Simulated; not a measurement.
## Ba: geometry relaxation

System: Ba (Im-3m, 1 atom in the cell).
Method: DFT, PBE, PAW with the program's default frozen-core files, scalar-relativistic, no spin polarisation.

The structure was built on a prototype by a generator; it need not be a known phase. It belongs to a series of runs on one base structure; here: bulk cell relaxed. Figures and captions count atoms from 1; the log counts them from 0 in places.

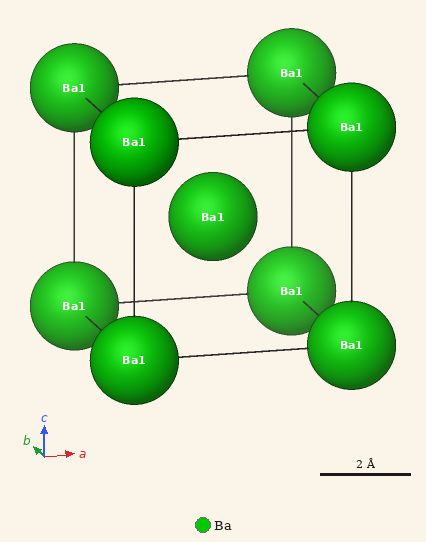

The starting structure (spheres-only view of the cell 2 times as large as that of the calculation, set on its symmetry axes, seen slightly off an axis; atoms are numbered from 1 in the order of the input). An atom can appear more than once, as a periodic image.

Input:
```yaml
crystal:
  lattice:
    - [-2.5124974217, 2.5124974217, 2.5124974217]
    - [2.5124974217, -2.5124974217, 2.5124974217]
    - [2.5124974217, 2.5124974217, -2.5124974217]
  atoms:
    - { symbol: Ba, position: [0.0, 0.0, 0.0] }
kpoints:
  mp_grid: { grid: [12, 12, 12] }
scf:
  occupations: { method: fermi_dirac, width: 0.1 }
hamiltonian:
  xc: pbe
  pseudopotentials: { kind: paw }
output:
  forces: true
  stress: true
relax:
  f_tol: 0.005
  max_steps: 40
  cell: {}
```

Hardware: 2 threads of Intel Xeon (Granite Rapids), 32 GiB of memory available, shared host.

Command:
```bash
dft run input.yaml --threads 2 --pin off --max-ram 4096MiB --backend cpu --events-out ev --progress --plain --runs-dir out
```

The program's output:
```
Engine: dft, x86_64-unknown-linux-gnu
Pseudopotentials: kind: paw
Pseudopotential: Ba, paw, valence charge 10, recommended cutoff 420 eV (normal), Ba.paw
Functional definition: PBE
  parameter kappa = 0.804
  parameter beta = 0.06672455060314922
  exchange = pbe_x(kappa = kappa, mu = beta*pi^2/3)
  correlation = pbe_c(beta = beta)
Crystal: 1 atoms, lattice volume = 63.442 Å³
Basis set: ecut = 420 eV, 1253 PW (Γ), exchange–correlation on 60×60×60 points (8 copies of the dense FFT grid, shifted against one another)
Bands: 9, of which v1, the nominal top of the filled ones, is band 5 counted from 1 (4 counted from 0)
Symmetry: 48 space group operations
Space group: Im-3m (ITA 229), of the structure as read, at distance tolerance 4.0e-5 Å
k-points: 72 of 1728
Non-local potential: Ba, projectors of the file, l = 0: 3, l = 1: 2, l = 2: 2, l = 3: 2
PAW form: soft (Blöchl's): semilocal exchange-correlation on the pseudo side does not see the compensation charge
PAW one-centre angular grid: Ba, 194 points (default); XC on 64 Gauss nodes
Initial density: superposition of atomic densities (neutral atoms: chi_scale 0, normalization atom), corrected by the library's trained network
Initial wavefunctions: pseudopotential atomic-orbital guess
Functional: x = pbe(κ = 0.804, μ = 0.2195149727645171), c = pbe(β = 0.06672455060314922)
SCF iter   1: F=—  HF=-5949.561438 eV  |F-HF|=—  |Δ(HF+E_count)|=         —  Δρ=9.42e-4  dr2=8.28e-4  ethr=1.77e-3  ⟨swp⟩=7.6  Hψ=6370  notcnv=0
preconditioner: auto → Kerker (q_TF=auto, 2.005 Å⁻¹)  [metal: Δε(μ)=0.041 eV  Ē_g=2.770 eV  σ=0.100 eV  W_gap=0.10  n_scr=12 (ndim 8)  ℏωp=6.6 eV  f_vac=0.000  D(μ)=1.32/eV (n_scr^D=12)]
SCF iter   2: F=—  HF=-5949.561454 eV  |F-HF|=—  |Δ(HF+E_count)|=   1.64e-5  Δρ=6.63e-4  dr2=4.35e-4  ethr=8.28e-6  ⟨swp⟩=2.3  Hψ=1474  notcnv=0
SCF iter   3: F=—  HF=-5949.561466 eV  |F-HF|=—  |Δ(HF+E_count)|=   1.13e-5  Δρ=1.11e-4  dr2=9.44e-6  ethr=4.35e-6  ⟨swp⟩=2.9  Hψ=1021  notcnv=0
SCF iter   4: F=—  HF=-5949.561468 eV  |F-HF|=—  |Δ(HF+E_count)|=   2.39e-6  Δρ=5.46e-5  dr2=1.01e-6  ethr=9.44e-8  ⟨swp⟩=2.7  Hψ=1055  notcnv=0
iter 5 did not close the SCF: its close was put off for the readings that it lacked (scf_convergence_deferred on its scf_iter line)
SCF iter   5: F=-5949.561469 eV  HF=-5949.561469 eV  |F-HF|=8.63e-9  |Δ(HF+E_count)|=   9.18e-7  Δρ=7.35e-6  dr2=3.86e-8  ethr=1.01e-8  ⟨swp⟩=2.0  Hψ=948  notcnv=0
SCF iter   6: F=-5949.561469 eV  HF=-5949.561469 eV  |F-HF|=1.36e-9  |Δ(HF+E_count)|=   1.40e-8  Δρ=1.37e-6  dr2=1.39e-9  ethr=3.86e-10  ⟨swp⟩=2.9  Hψ=2398  notcnv=0
SCF 1 converged in 6 iterations: F = -5949.561469 eV  dr2 = 1.39e-9
  greatest PAW one-centre occupation: 0.959 electrons in one spin orbital (limit 2), on the Ba atom at site 0 (counted from 0), in its partial waves of l = 0
relax step   1: F+E_penalty+E_count = -5949.56146908 eV  Δ(F+E_penalty+E_count) = +0.000e0 eV  max|allowed force component| = 0.000e0 eV/Å  Δτ_max = 0.0000 Å  P = -0.006 GPa  Ω = 63.442 Å³  (6 SCF iters, dr2 threshold 1.00e-7 eV, accepted)
Initial density: handed on by an earlier stage of this run
Initial wavefunctions: pseudopotential atomic-orbital guess (no wavefunctions were taken with the density)
iter 1 solved again at ethr=1.46e-8 eV; its pass at ethr=3.10e-3 eV (dr2=1.46e-6 eV) is discarded
SCF iter   1: F=—  HF=-5949.561469 eV  |F-HF|=—  |Δ(HF+E_count)|=         —  Δρ=1.34e-6  dr2=1.34e-9  ethr=1.46e-8  ⟨swp⟩=3.3  Hψ=8621  notcnv=0
preconditioner: auto → Kerker (q_TF=auto, 2.005 Å⁻¹)  [metal: Δε(μ)=0.045 eV  Ē_g=2.765 eV  σ=0.100 eV  W_gap=0.11  n_scr=12 (ndim 8)  ℏωp=6.6 eV  f_vac=0.000  D(μ)=1.32/eV (n_scr^D=12)]
SCF iter   2: F=—  HF=-5949.561469 eV  |F-HF|=—  |Δ(HF+E_count)|=   3.11e-7  Δρ=9.57e-7  dr2=7.31e-10  ethr=1.34e-11  ⟨swp⟩=2.2  Hψ=1047  notcnv=0
SCF iter   3: F=—  HF=-5949.561469 eV  |F-HF|=—  |Δ(HF+E_count)|=  7.59e-10  Δρ=2.76e-7  dr2=3.36e-11  ethr=7.31e-12  ⟨swp⟩=2.2  Hψ=979  notcnv=0
SCF iter   4: F=—  HF=-5949.561469 eV  |F-HF|=—  |Δ(HF+E_count)|=  9.09e-13  Δρ=1.85e-7  dr2=1.42e-11  ethr=1.00e-12  ⟨swp⟩=5.2  Hψ=2515  notcnv=0
SCF iter   5: F=-5949.561469 eV  HF=-5949.561469 eV  |F-HF|=9.09e-13  |Δ(HF+E_count)|=  6.37e-12  Δρ=5.22e-8  dr2=1.92e-12  ethr=1.00e-12  ⟨swp⟩=5.7  Hψ=2557  notcnv=0
SCF 2 converged in 5 iterations: F = -5949.561469 eV  dr2 = 1.92e-12
relax step   2: F+E_penalty+E_count = -5949.56146908 eV  Δ(F+E_penalty+E_count) = -2.437e-10 eV  max|allowed force component| = 0.000e0 eV/Å  Δτ_max = 0.0000 Å  P = -0.006 GPa  Ω = 63.442 Å³  stress off target by 5.55e-3 GPa  SCF on the basis re-selected at this cell (its energy is not comparable with the rows above)  (5 SCF iters)
```

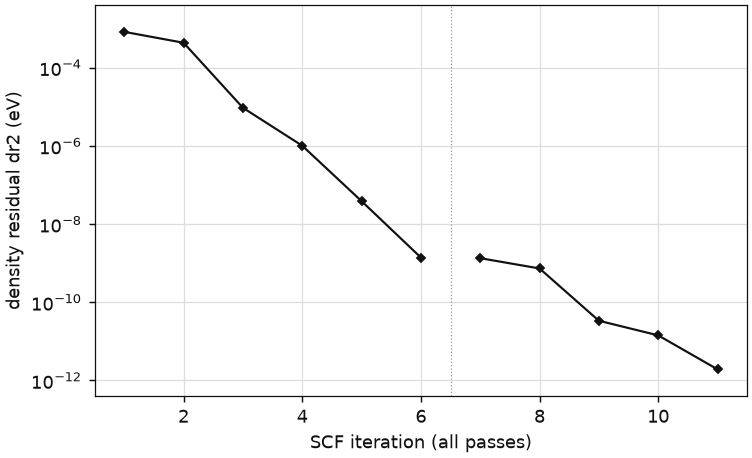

Convergence of the self-consistent field: density residual dr2 against the SCF iteration. The dotted lines part the SCF passes of the relaxation: geometry steps, rejected trials and re-solves on a re-selected basis. The passes take 6 and 5 iterations.

```
basis re-selected at this cell: Δ(F+E_penalty+E_count) = -2.437e-10 eV, ΔP = -0.000 GPa vs the last step (what re-selecting the basis moved, of the pressure what is left beyond the Pulay correction that the steps carried, after the strain that the cell walked since its last selection, with what the two solves' SCF thresholds leave and, on support functions, any second-order correction that the steps lacked; it is no measure of the basis error at this ecutwfc). This SCF's stress stands 5.55e-3 GPa from its target on what of the cell is left free (relax.cell.stress_tol is 5.00e-2 GPa) and its largest allowed force component is 0.00e0 eV/Å (relax.f_tol is 5.00e-3 eV/Å): within both
SCF converged after 5 iterations
Free energy (F): -5949.561469 eV
Harris-Foulkes:  -5949.561469 eV  (|F-HF|=9.09e-13)
Internal energy: -5949.516453 eV  (E = F + TS)
E sigma→0 (E₀):  -5949.538961 eV
Entropy (-TS):   -0.045016 eV (-45.016 meV/atom)
Fermi energy:    5.795024 eV
--- Per-component energies (eV) ---
  E_band       = -85.480427
  E_kinetic    = 166.366462
  E_local      = -378.839761  (includes V_loc(G=0)·N_el)
  E_nonlocal   = 57.085111
  E_hartree    = 119.601727
  E_xc         = -166.477753
  E_vxc        = -133.532276  (∫ρ·V_xc dr)
  E_paw        = -5225.822135  (= ΣΔE_a)
  E_vpaw       = -35.763441  (= ΣTr[D̂ρ^β])
  E_aug_tail   = -0.000002  (compensation charges beyond the density's cutoff)
  E_ewald      = -521.430102
  E_smearing   = -0.045016  (= −TS)
  E_closure    = 0.000000  (closes the sum)
  Σ components = -5949.561469   (vs F -5949.561469, Δ=0.00e0)
--- Forces (eV/Å), atoms counted from 1 ---
  atom   1  Ba     0.00000000    -0.00000000     0.00000000
  max |Σ_I F_I| component: 5.59e-31 eV/Å
--- Stress (GPa, compression-positive) ---
       -0.005554       0.000000      -0.000000
       -0.000000      -0.005554       0.000000
        0.000000       0.000000      -0.005554
  P = ⅓ Tr σ = -0.0056 GPa (-0.056 kbar)
--- Relaxed structure (1 steps of the walk, 1 accepted, 1 SCFs on fresh bases) ---
  F+E_penalty+E_count = -5949.56146908 eV   max|allowed force component| = 0.000e0 eV/Å   (the final SCF, on the basis selected at the relaxed cell)
  cell:  # Å, volume = 63.4420 Å³
    - [-2.5124974217, 2.5124974217, 2.5124974217]
    - [2.5124974217, -2.5124974217, 2.5124974217]
    - [2.5124974217, 2.5124974217, -2.5124974217]
  atoms:
    - { symbol: Ba, position: [0.0, 0.0, 0.0] }
```

Trajectory as extended XYZ (Å, eV, eV/Å), 2 frames, from step=1 to step=2:
```
1
Lattice="-2.5125 2.5125 2.5125 2.5125 -2.5125 2.5125 2.5125 2.5125 -2.5125" Properties=species:S:1:pos:R:3:forces:R:3 step=1 energy=-5949.56147 pressure_GPa=-0.01
Ba    0.0000    0.0000    0.0000    0.0000   0.0000   0.0000
1
Lattice="-2.5125 2.5125 2.5125 2.5125 -2.5125 2.5125 2.5125 2.5125 -2.5125" Properties=species:S:1:pos:R:3:forces:R:3 step=2 energy=-5949.56147 pressure_GPa=-0.01
Ba    0.0000    0.0000    0.0000    0.0000   0.0000   0.0000
```

Results in brief:

```tsv
quantity	value
outcome	converged
space group (tolerance 0.01 Å)	Im-3m (229)
electrons treated	10
free energy	−5949.5615 eV
Fermi energy	5.795 eV
pressure	−0.01 GPa
final volume	63.44 Å³
largest force (length of the vector) at the end	under 0.001 eV/Å
final cell	a = 4.352 Å, b = 4.352 Å, c = 4.352 Å, α = 109.47°, β = 109.47°, γ = 109.47°
wall time	1.7 s (CPU time 3 s)
peak memory	0.41 GiB
```
